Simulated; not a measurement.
## Simulated STM of Ru(0001)-c(4x2)-Co, fcc site

Wanted: filled- and empty-state images of Ru(0001)-c(4x2)-Co, fcc site.

Method: plane-wave DFT, PBE, built-in PAW, in the first sound run; inputs show where later runs differ.

### 1. The starting structure

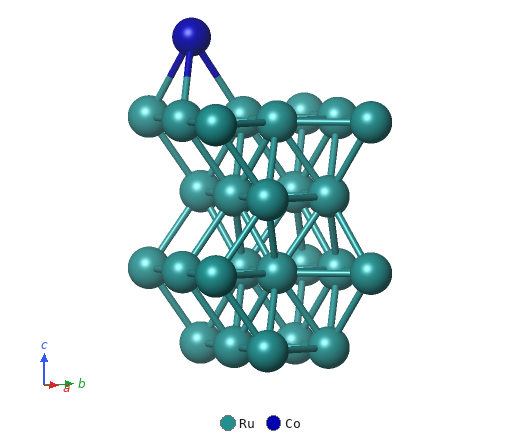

The starting structure, seen from the side, with the c axis up (ruthenium teal, cobalt blue). Some periodic images of atoms are drawn too.

The cell holds 17 atoms: 16 Ru and 1 Co. Cell: a = 5.400 Å, b = 4.677 Å, c = 25.710 Å, α = 90.0°, β = 90.0°, γ = 90.0°. Vacuum lies along c.

### 2. Relaxing the slab

The structure is relaxed first, because levels and dipoles at a surface follow the positions of the outer atoms.

Contents of input.yaml:

```yaml
crystal:
  lattice:
    - [5.4, 0.0, 0.0]
    - [0.0, 4.6765371804, 0.0]
    - [0.0, 0.0, 25.7096140864]
  atoms:
    - { symbol: Ru, position: [0.0, 0.33333333, 0.33061562] }
    - { symbol: Ru, position: [0.25, 0.83333333, 0.33061562] }
    - { symbol: Ru, position: [0.5, 0.33333333, 0.33061562] }
    - { symbol: Ru, position: [0.75, 0.83333333, 0.33061562] }
    - { symbol: Ru, position: [0.0, 0.0, 0.4137907307] }
    - { symbol: Ru, position: [0.25, 0.5, 0.4137907307] }
    - { symbol: Ru, position: [0.5, 0.0, 0.4137907307] }
    - { symbol: Ru, position: [0.75, 0.5, 0.4137907307] }
    - { symbol: Ru, position: [0.0, 0.33333333, 0.4969658415] }
    - { symbol: Ru, position: [0.25, 0.83333333, 0.4969658415] }
    - { symbol: Ru, position: [0.5, 0.33333333, 0.4969658415] }
    - { symbol: Ru, position: [0.75, 0.83333333, 0.4969658415] }
    - { symbol: Ru, position: [0.0, 0.0, 0.5801409523] }
    - { symbol: Ru, position: [0.25, 0.5, 0.5801409523] }
    - { symbol: Ru, position: [0.5, 0.0, 0.5801409523] }
    - { symbol: Ru, position: [0.75, 0.5, 0.5801409523] }
    - { symbol: Co, position: [0.25, 0.1666666667, 0.66938438], spin: 2.0 }
magnetization:
  spin_polarized: true
kpoints:
  mp_grid: { grid: [5, 6, 1] }
hamiltonian:
  xc: pbe
scf:
  occupations: { method: fermi_dirac, width: 0.1 }
  convergence: { dr2_threshold: 1.0e-08 }
efield:
  axis: 3
  dipole_correction: true
  ramp_position: 0.97
  ramp_width: 0.06
relax:
  f_tol: 0.015
  max_steps: 90
  constraints: [{ sites: [0, 1, 2, 3, 4, 5, 6, 7] }]
output:
  write_potential: true
  write_density: true
  volumetric_format: npy
```

Command:

```console
dft run input.yaml --threads 4 --pin off --max-ram 12288MiB --backend cpu --events-out ev --progress --plain --runs-dir out
```

Numbers of over 12 decimals in the logs are rounded to 6 here.

The log of the run:

```text
Engine: dft, aarch64-unknown-linux-gnu
Pseudopotentials: kind: paw
Pseudopotential: Ru, paw, valence charge 16, recommended cutoff 420 eV (normal), Ru.paw
Pseudopotential: Co, paw, valence charge 17, recommended cutoff 420 eV (normal), Co.paw
Functional definition: PBE
  parameter kappa = 0.804
  parameter beta = 0.066725
  exchange = pbe_x(kappa = kappa, mu = beta*pi^2/3)
  correlation = pbe_c(beta = beta)
Crystal: 17 atoms, lattice volume = 649.253 Å³
Basis set: ecut = 420 eV, 12605 PW (Γ), exchange–correlation on 80×64×360 points (8 copies of the dense FFT grid, shifted against one another)
Bands: 165, of which v1, the nominal top of the filled ones, is band 137 counted from 1 (136 counted from 0)
Symmetry: 2 space group operations
k-points: 12 of 30 (time reversal used)
Non-local potential: Ru, projectors of the file, l = 0: 3, l = 1: 2, l = 2: 2, l = 3: 1
Non-local potential: Co, projectors of the file, l = 0: 3, l = 1: 2, l = 2: 3, l = 3: 1
PAW form: soft (Blöchl's): semilocal exchange-correlation on the pseudo side does not see the compensation charge
PAW one-centre angular grid: Ru, 590 points (default); XC on 64 Gauss nodes
PAW one-centre angular grid: Co, 590 points (default); XC on 64 Gauss nodes
Initial density: superposition of atomic densities (neutral atoms: chi_scale 0, normalization atom)
Starting moments: Σ|m| = 2 μB on 1 of 17 sites
Initial wavefunctions: pseudopotential atomic-orbital guess
Functional: x = pbe(κ = 0.804, μ = 0.219515), c = pbe(β = 0.066725)
SCF iter   1: F=—  HF=-99184.907783 eV  |F-HF|=—  |Δ(HF+E_count)|=         —  Δρ=3.60e-2 (↑3.60e-2 ↓3.43e-2)  dr2=4.54e1  dr2_m=2.44e-1  M=2.136 μB ∫|m|=2.456 μB  β_m=1.00  ethr=3.10e-3  p=-0.000 e·Å  D=-6.39e-9 V/Å  ΔV_dip=0.00 eV  dr2_dipole=1.11e-2  V_vac-E_F(+/−)=5.89/5.89 eV  ⟨swp⟩=7.5  Hψ=16483  notcnv=0  defer=4
Mixer restart at iter 1: flushing history
efield: sawtooth ramp at fractional position 0.9700 (set: `efield.ramp_position`, or a place that a band, a saddle search or an elastic batch's reference lends), width 0.0600; the density the first Hamiltonian is built on has a dipole p = -0.000 e·Å; the dipole correction subtracts the counter field D = -6.39e-9 V/Å, which shifts the + side's vacuum level by +0.00 eV against the − side's; the planar-averaged density in the ramp window peaks in size at 2.9e-6 e/Å³
preconditioner: auto → LDOS  [metal: Δε(μ)=0.002 eV  Ē_g=4.715 eV  σ=0.100 eV  W_gap=0.00  n_scr=140 (ndim 8)  ℏωp=17.1 eV  f_vac=0.568  D(μ)=22.44/eV (n_scr^D=166)]
spin=Collinear: LDOS preconditioning applied to the charge; magnetization (m = ρ↑ − ρ↓) channel mixes plain (no charge-response kernel on spin).
SCF iter   2: F=—  HF=-99176.497843 eV  |F-HF|=—  |Δ(HF+E_count)|=    8.41e0  Δρ=1.62e-2 (↑1.59e-2 ↓1.62e-2)  dr2=9.70e0  dr2_m=9.57e-3  M=2.206 μB ∫|m|=2.630 μB  β_m=0.40  ethr=3.10e-3  p=0.101 e·Å  D=2.82e-2 V/Å  ΔV_dip=-0.72 eV  dr2_dipole=6.60e-2  V_vac-E_F(+/−)=4.89/5.61 eV  ⟨swp⟩=2.2  Hψ=7732  notcnv=0  defer=11
density mixer auto → msr1: a metal under ldos (density of states about μ 2.36 of a free-electron gas's, 140 screened modes)
SCF iter   3: F=—  HF=-99174.949282 eV  |F-HF|=—  |Δ(HF+E_count)|=    1.55e0  Δρ=6.26e-3 (↑6.26e-3 ↓5.67e-3)  dr2=5.57e-1  dr2_m=3.16e-2  M=2.251 μB ∫|m|=2.762 μB  β_m=0.52  ethr=3.10e-3  p=0.215 e·Å  D=5.99e-2 V/Å  ΔV_dip=-1.54 eV  dr2_dipole=2.08e-2  V_vac-E_F(+/−)=3.85/5.39 eV  ⟨swp⟩=3.7  Hψ=7878  notcnv=0  defer=11
SCF iter   4: F=—  HF=-99175.058152 eV  |F-HF|=—  |Δ(HF+E_count)|=   1.09e-1  Δρ=2.92e-3 (↑2.92e-3 ↓2.54e-3)  dr2=7.49e-2  dr2_m=2.12e-2  M=2.248 μB ∫|m|=2.761 μB  β_m=0.58  ethr=2.04e-4  p=0.227 e·Å  D=6.34e-2 V/Å  ΔV_dip=-1.63 eV  dr2_dipole=8.50e-3  V_vac-E_F(+/−)=3.57/5.20 eV  ⟨swp⟩=2.4  Hψ=6692  notcnv=0  defer=11
SCF iter   5: F=—  HF=-99175.101204 eV  |F-HF|=—  |Δ(HF+E_count)|=         —  Δρ=2.22e-3 (↑1.57e-3 ↓2.22e-3)  dr2=8.38e-3  dr2_m=1.71e-2  M=2.208 μB ∫|m|=2.720 μB  β_m=0.58  ethr=2.74e-5  p=0.230 e·Å  D=6.41e-2 V/Å  ΔV_dip=-1.65 eV  dr2_dipole=5.50e-5  V_vac-E_F(+/−)=3.46/5.11 eV  ⟨swp⟩=2.0  Hψ=7930  notcnv=0  defer=11
SCF iter   6: F=—  HF=-99175.112409 eV  |F-HF|=—  |Δ(HF+E_count)|=   1.12e-2  Δρ=1.63e-3 (↑7.39e-4 ↓1.63e-3)  dr2=2.41e-3  dr2_m=6.40e-3  M=2.201 μB ∫|m|=2.712 μB  β_m=0.63  ethr=3.07e-6  p=0.228 e·Å  D=6.34e-2 V/Å  ΔV_dip=-1.63 eV  dr2_dipole=1.14e-7  V_vac-E_F(+/−)=3.45/5.08 eV  ⟨swp⟩=2.5  Hψ=7658  notcnv=0  defer=10
SCF iter   7: F=—  HF=-99175.128087 eV  |F-HF|=—  |Δ(HF+E_count)|=   1.57e-2  Δρ=1.10e-3 (↑1.93e-4 ↓1.10e-3)  dr2=5.60e-3  dr2_m=1.79e-3  M=2.171 μB ∫|m|=2.687 μB  β_m=0.89  ethr=8.81e-7  p=0.226 e·Å  D=6.30e-2 V/Å  ΔV_dip=-1.62 eV  dr2_dipole=9.46e-4  V_vac-E_F(+/−)=3.44/5.06 eV  ⟨swp⟩=3.0  Hψ=8301  notcnv=0  defer=10
SCF iter   8: F=—  HF=-99175.132814 eV  |F-HF|=—  |Δ(HF+E_count)|=   4.73e-3  Δρ=4.06e-4 (↑2.11e-4 ↓4.06e-4)  dr2=1.27e-3  dr2_m=3.12e-4  M=2.155 μB ∫|m|=2.679 μB  β_m=0.95  ethr=8.81e-7  p=0.227 e·Å  D=6.34e-2 V/Å  ΔV_dip=-1.63 eV  dr2_dipole=2.78e-4  V_vac-E_F(+/−)=3.43/5.06 eV  ⟨swp⟩=3.0  Hψ=8565  notcnv=0  defer=10
SCF iter   9: F=—  HF=-99175.133418 eV  |F-HF|=—  |Δ(HF+E_count)|=   6.04e-4  Δρ=2.30e-4 (↑1.51e-4 ↓2.30e-4)  dr2=5.96e-4  dr2_m=6.52e-5  M=2.138 μB ∫|m|=2.667 μB  β_m=0.83  ethr=4.66e-7  p=0.225 e·Å  D=6.28e-2 V/Å  ΔV_dip=-1.62 eV  dr2_dipole=1.63e-5  V_vac-E_F(+/−)=3.44/5.06 eV  ⟨swp⟩=3.0  Hψ=8350  notcnv=0  defer=10
SCF iter  10: F=—  HF=-99175.133414 eV  |F-HF|=—  |Δ(HF+E_count)|=   4.09e-6  Δρ=8.61e-5 (↑5.17e-5 ↓8.61e-5)  dr2=2.28e-5  dr2_m=2.11e-5  M=2.131 μB ∫|m|=2.663 μB  β_m=0.92  ethr=2.18e-7  p=0.227 e·Å  D=6.31e-2 V/Å  ΔV_dip=-1.62 eV  dr2_dipole=2.27e-7  V_vac-E_F(+/−)=3.44/5.06 eV  ⟨swp⟩=2.9  Hψ=8125  notcnv=0  defer=10
SCF iter  11: F=—  HF=-99175.133454 eV  |F-HF|=—  |Δ(HF+E_count)|=   4.02e-5  Δρ=4.94e-5 (↑3.66e-5 ↓4.94e-5)  dr2=3.51e-5  dr2_m=6.04e-6  M=2.123 μB ∫|m|=2.656 μB  β_m=0.84  ethr=8.36e-9  p=0.227 e·Å  D=6.32e-2 V/Å  ΔV_dip=-1.62 eV  dr2_dipole=7.95e-10  V_vac-E_F(+/−)=3.44/5.06 eV  ⟨swp⟩=3.0  Hψ=9187  notcnv=0  defer=10
SCF iter  12: F=—  HF=-99175.133451 eV  |F-HF|=—  |Δ(HF+E_count)|=   2.65e-6  Δρ=3.31e-5 (↑1.96e-5 ↓3.31e-5)  dr2=5.15e-6  dr2_m=2.79e-6  M=2.120 μB ∫|m|=2.653 μB  β_m=0.92  ethr=8.36e-9  p=0.227 e·Å  D=6.31e-2 V/Å  ΔV_dip=-1.62 eV  dr2_dipole=1.13e-9  V_vac-E_F(+/−)=3.44/5.06 eV  ⟨swp⟩=2.5  Hψ=7320  notcnv=0  defer=10
[...]
SCF iter   6: F=—  HF=-99175.817158 eV  |F-HF|=—  |Δ(HF+E_count)|=   6.79e-7  Δρ=7.00e-6 (↑2.97e-6 ↓7.00e-6)  dr2=3.82e-7  dr2_m=9.03e-8  M=2.204 μB ∫|m|=2.857 μB  β_m=0.89  ethr=2.47e-10  p=0.169 e·Å  D=4.72e-2 V/Å  ΔV_dip=-1.21 eV  dr2_dipole=1.39e-8  V_vac-E_F(+/−)=3.86/5.08 eV  ⟨swp⟩=2.9  Hψ=8366  notcnv=0  defer=14
SCF iter   7: F=—  HF=-99175.817158 eV  |F-HF|=—  |Δ(HF+E_count)|=   2.28e-7  Δρ=3.39e-6 (↑1.51e-6 ↓3.39e-6)  dr2=1.05e-7  dr2_m=1.98e-8  M=2.204 μB ∫|m|=2.857 μB  β_m=0.91  ethr=1.40e-10  p=0.169 e·Å  D=4.72e-2 V/Å  ΔV_dip=-1.21 eV  dr2_dipole=1.80e-8  V_vac-E_F(+/−)=3.86/5.08 eV  ⟨swp⟩=2.5  Hψ=7841  notcnv=0  defer=14
SCF iter   8: F=—  HF=-99175.817158 eV  |F-HF|=—  |Δ(HF+E_count)|=   1.35e-7  Δρ=2.68e-6 (↑2.68e-6 ↓2.25e-6)  dr2=1.10e-7  dr2_m=8.58e-9  M=2.204 μB ∫|m|=2.857 μB  β_m=0.79  ethr=3.85e-11  p=0.169 e·Å  D=4.72e-2 V/Å  ΔV_dip=-1.21 eV  dr2_dipole=2.88e-11  V_vac-E_F(+/−)=3.86/5.08 eV  ⟨swp⟩=3.0  Hψ=8710  notcnv=0  defer=14
SCF iter   9: F=—  HF=-99175.817158 eV  |F-HF|=—  |Δ(HF+E_count)|=   5.57e-9  Δρ=9.13e-7 (↑6.61e-7 ↓9.13e-7)  dr2=6.77e-9  dr2_m=1.93e-9  M=2.204 μB ∫|m|=2.857 μB  β_m=0.89  ethr=3.85e-11  p=0.169 e·Å  D=4.72e-2 V/Å  ΔV_dip=-1.21 eV  dr2_dipole=4.37e-10  V_vac-E_F(+/−)=3.86/5.08 eV  ⟨swp⟩=2.7  Hψ=7995  notcnv=0  defer=14
SCF iter  10: F=—  HF=-99175.817158 eV  |F-HF|=—  |Δ(HF+E_count)|=   1.37e-8  Δρ=1.20e-6 (↑4.97e-7 ↓1.20e-6)  dr2=2.28e-8  dr2_m=1.10e-9  M=2.204 μB ∫|m|=2.857 μB  β_m=0.81  ethr=2.48e-12  p=0.169 e·Å  D=4.72e-2 V/Å  ΔV_dip=-1.21 eV  dr2_dipole=3.51e-9  V_vac-E_F(+/−)=3.86/5.08 eV  ⟨swp⟩=3.4  Hψ=9162  notcnv=0  defer=14
SCF iter  11: F=-99175.817158 eV  HF=-99175.817158 eV  |F-HF|=1.09e-9  |Δ(HF+E_count)|=  7.42e-10  Δρ=6.69e-7 (↑1.31e-7 ↓6.69e-7)  dr2=3.55e-9  dr2_m=7.03e-10  M=2.204 μB ∫|m|=2.857 μB  ethr=2.48e-12  p=0.169 e·Å  D=4.72e-2 V/Å  ΔV_dip=-1.21 eV  dr2_dipole=4.68e-10  V_vac-E_F(+/−)=3.86/5.08 eV  ⟨swp⟩=7.2  Hψ=26404  notcnv=0
SCF 7 converged in 11 iterations: F = -99175.817158 eV  dr2 = 3.55e-9
relax step   7: F+E_penalty+E_count = -99175.81715814 eV  Δ(F+E_penalty+E_count) = -2.614e-4 eV  max|allowed force component| = 6.272e-3 eV/Å  Δτ_max = 0.0063 Å  (11 SCF iters, accepted)
NSCF: frozen V_eff on 12 k-points
the band table was solved once a step of the walk had ended and its energy, with any forces and stress, was formed, with the checks that follow a solve (15964 applications of the Hamiltonian). They found nothing against the state; the energy, forces and stress were not computed again (output.eigenvalues in the input reference)
WARN: The output density's exchange-correlation potential varies sharply where the density is thin. Do not read a vacuum level from v_tot or v_xc, or from such a field of the output density. On a cell that repeats whose density bears no net charge and no dipole along the vacuum's axis use v_es (v_loc + v_h of the components); under efield.dipole_correction with no amplitude use v_es + v_field, which holds any externa [...]
SCF converged after 11 iterations
Magnetization: 2.2042 μB (137.6021 up, 135.3979 down)
Absolute magnetization: 2.8596 μB (∫|ρ↑−ρ↓|, with the PAW one-centre terms)
Spin contamination: 0.6976 ħ² per cell (⟨S²⟩ above its minimum at these occupations)
Per-site moments (μB) at R_I (Å): [(0.019771, 1.091587), (-0.0030734, 1.091587), (0.019771, 1.091587), (0.015862, 1.091587), (0.00900615, 1.086857), (-0.00390221, 1.091587), (0.00900615, 1.086857), (0.0030721, 1.080631), (-0.018381, 1.074931), (-0.035678, 1.090132), (-0.018381, 1.074931), (-0.037673, 1.080631), (0.131712, 0.983145), (0.127261, 1.001865), (0.131712, 0.983145), (-0.083305, 1.074931), (1.812584, 0.983145)]
Free energy (F): -99175.817158 eV
Harris-Foulkes:  -99175.817158 eV  (|F-HF|=1.09e-9)
Internal energy: -99175.113016 eV  (E = F + TS)
E sigma→0 (E₀):  -99175.465087 eV
Entropy (-TS):   -0.704142 eV (-41.420 meV/atom)
Fermi energy:    5.350100 eV
Dipole field:    D = 0.047239 V/Å  (p = 0.169495 e·Å, saw-weighted, corrected)
Work function:   Φ+ = 3.8629 eV   Φ− = 5.0775 eV
Levels:          The Fermi level and band energies are counted from a zero that moves with the ramp; work functions are not
--- Per-component energies (eV) ---
  E_band       = -5930.855544
  E_kinetic    = 8667.009454
  E_local      = -501996.092744  (includes V_loc(G=0)·N_el)
  E_nonlocal   = 5959.185096
  E_hartree    = 244746.685960
  E_xc         = -3194.096444
  E_vxc        = -4013.799030  (∫ρ·V_xc dr)
  E_paw        = -56895.904707  (= ΣΔE_a)
  E_vpaw       = -4051.304335  (= ΣTr[D̂ρ^β])
  E_aug_tail   = -0.003008  (compensation charges beyond the density's cutoff)
  E_efield     = 0.004003  (sawtooth field / dipole correction)
  E_vefield    = 10.789947  (∫n·V_field dr)
  E_ewald      = 203538.099372
  E_smearing   = -0.704142  (= −TS)
  E_closure    = 0.000000  (closes the sum)
  Σ components = -99175.817158   (vs F -99175.817158, Δ=0.00e0)
--- Forces (eV/Å), atoms counted from 1 ---
  atom   1  Ru     0.01460692    -0.00759763     0.52328098
  atom   2  Ru    -0.00000000     0.00061241     0.42861453
  atom   3  Ru    -0.01460692    -0.00759763     0.52328098
  atom   4  Ru     0.00000000     0.01163787     0.46250035
  atom   5  Ru     0.01324597     0.06270748    -0.53185338
  atom   6  Ru     0.00000000     0.02568263    -0.35793234
  atom   7  Ru    -0.01324597     0.06270748    -0.53185338
  atom   8  Ru    -0.00000000    -0.15356379    -0.51583198
  atom   9  Ru     0.00007272     0.00070423     0.00238645
  atom  10  Ru    -0.00000000     0.00218530     0.00062926
  atom  11  Ru    -0.00007272     0.00070423     0.00238645
  atom  12  Ru    -0.00000000     0.00158836    -0.00336490
  atom  13  Ru    -0.00433769     0.00234902     0.00285315
  atom  14  Ru    -0.00000000    -0.00627201    -0.00294443
  atom  15  Ru     0.00433769     0.00234902     0.00285315
  atom  16  Ru    -0.00000000     0.00059328    -0.00547897
  atom  17  Co    -0.00000000     0.00121714     0.00043886
  max |Σ_I F_I| component: 3.52e-5 eV/Å
--- Band table (eV; the first three rows and the last of 24) ---
  k-point 0 ↑: bands = [... 133 lower, 5.3083, 5.3374, 5.4857, 5.4886, 5.5076, 5.5270, 5.5988, 5.6769, ... 24 higher]
  k-point 1 ↑: bands = [... 133 lower, 5.1151, 5.1635, 5.4257, 5.4733, 5.6218, 5.6652, 5.7097, 5.7672, ... 24 higher]
  k-point 2 ↑: bands = [... 133 lower, 5.3152, 5.3516, 5.3913, 5.5844, 5.6897, 5.7367, 5.8665, 5.8913, ... 24 higher]
  k-point 11 ↓: bands = [... 133 lower, 5.1904, 5.2936, 5.3566, 5.4047, 5.4428, 5.5761, 5.6906, 5.7298, ... 24 higher]
--- Relaxed structure (7 steps of the walk, 7 accepted, 0 SCFs on fresh bases) ---
  F+E_penalty+E_count = -99175.81715814 eV   max|allowed force component| = 6.272e-3 eV/Å
  atoms:
    - { symbol: Ru, position: [0.0, 0.333333, 0.33061562] }
    - { symbol: Ru, position: [0.25, 0.833333, 0.33061562] }
    - { symbol: Ru, position: [0.5, 0.333333, 0.33061562] }
    - { symbol: Ru, position: [0.750000, 0.833333, 0.33061562] }
    - { symbol: Ru, position: [0.0, 0.0, 0.413791] }
    - { symbol: Ru, position: [0.25, 0.500000, 0.413791] }
    - { symbol: Ru, position: [0.5, 0.0, 0.413791] }
    - { symbol: Ru, position: [0.750000, 0.500000, 0.413791] }
    - { symbol: Ru, position: [0.000489896, 0.333186, 0.498101] }
    - { symbol: Ru, position: [0.25, 0.835658, 0.496949] }
    - { symbol: Ru, position: [0.499510, 0.333186, 0.498101] }
    - { symbol: Ru, position: [0.750000, 0.829707, 0.496168] }
    - { symbol: Ru, position: [-0.010674, -0.00653473, 0.579707] }
    - { symbol: Ru, position: [0.25, 0.513985, 0.581539] }
    - { symbol: Ru, position: [0.510674, -0.00653473, 0.579707] }
    - { symbol: Ru, position: [0.750000, 0.502888, 0.579049] }
    - { symbol: Co, position: [0.25, 0.149837, 0.648896] }
```

Wall time 19 min (4 threads of Arm Neoverse V2, shared host); peak memory 3.2 GiB; 74 min of CPU time.

The steps of the relaxation:

```
step  energy less that of the first step (eV)  largest force component (eV/Å)
   1                                   0.0000                          2.1645
   2                                  -0.4154                          1.5491
   3                                  -0.6214                          0.3468
   4                                  -0.6622                          0.2547
   5                                  -0.6821                          0.1205
   6                                  -0.6834                          0.0428
   7                                  -0.6837                          0.0063
```

The run keeps the 2 symmetry operations that it works with, so distortions that break them were not tested.

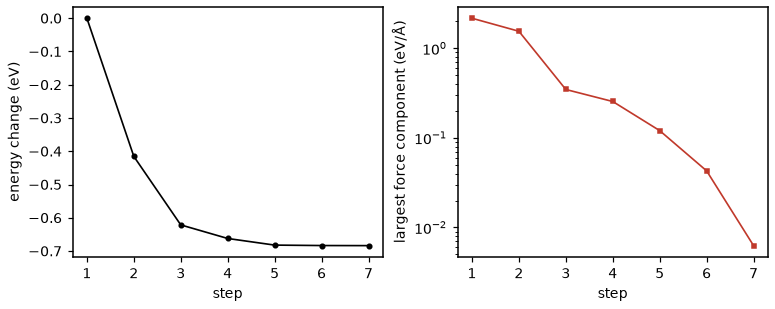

Energy and largest force along the relaxation.

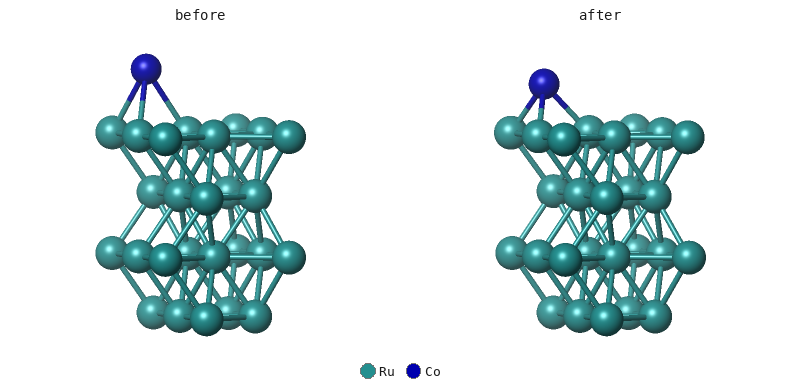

Before and after, at one scale.

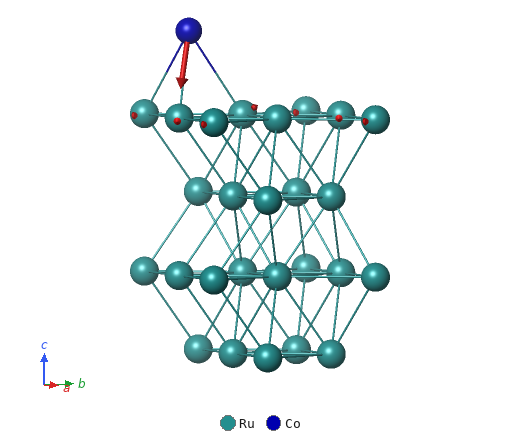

Displacements in the relaxation, exaggerated; the longest in the cell stands for 0.53 Å. Some periodic images of atoms are drawn too.

The atoms that moved most (Å):

```
atom      dx      dy      dz  length
Co17   0.000  -0.079  -0.527   0.533
Ru14   0.000   0.065   0.036   0.075
Ru13  -0.058  -0.031  -0.011   0.066
Ru15   0.058  -0.031  -0.011   0.066
Ru16   0.000   0.014  -0.028   0.031
 Ru9   0.003  -0.001   0.029   0.029
Ru11  -0.003  -0.001   0.029   0.029
Ru12   0.000  -0.017  -0.021   0.027
```

Numbers from this step:

* energy at zero smearing: -99175.4651 eV
* total moment: 2.204 μB
* work function, upper face: 3.863 eV
* work function, lower face: 5.077 eV
* dipole along the normal: 0.1695 e·Å
* step between the vacuum levels: -1.215 eV

Site moment by atom:

```
atom  site moment (μB)
 Ru1              0.02
 Ru2              0.00
 Ru3              0.02
 Ru4              0.02
 Ru5              0.01
 Ru6              0.00
 Ru7              0.01
 Ru8              0.00
 Ru9             -0.02
Ru10             -0.04
Ru11             -0.02
Ru12             -0.04
Ru13              0.13
Ru14              0.13
Ru15              0.13
Ru16             -0.08
Co17              1.81
```

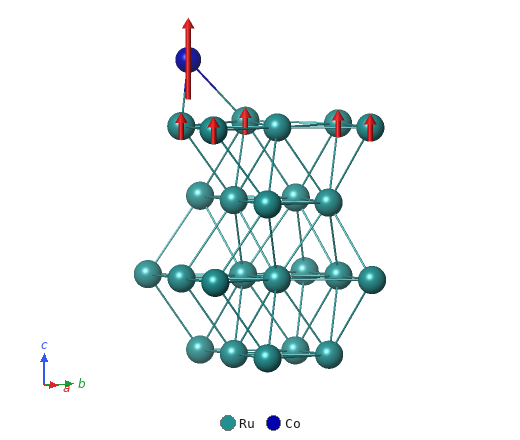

Site moment as arrows, the longest 1.81 μB. Up and down stand for the sign. Arrows give size and sign along the axis of quantisation, drawn up and down the page. Each arrow also spans its atom, so small moments look longer than they are. Some periodic images of atoms are drawn too.

The relaxation took 7 steps and lowered the energy by 0.68 eV; the largest force on the free atoms ends at 0.0063 eV/Å.

The work function of the upper face is 3.86 eV.

(Part 1 of 3 ends here.)

[Logs are printed without paths, hosts, clocks, repeated set-up lines and the standing remarks that a program may print on its own settings, such as how far it seeks lower states.]

[Hosts, paths, dates, database ids (printed as entryN), source tags and the programs' standing remarks are cut or masked in the printed files.]
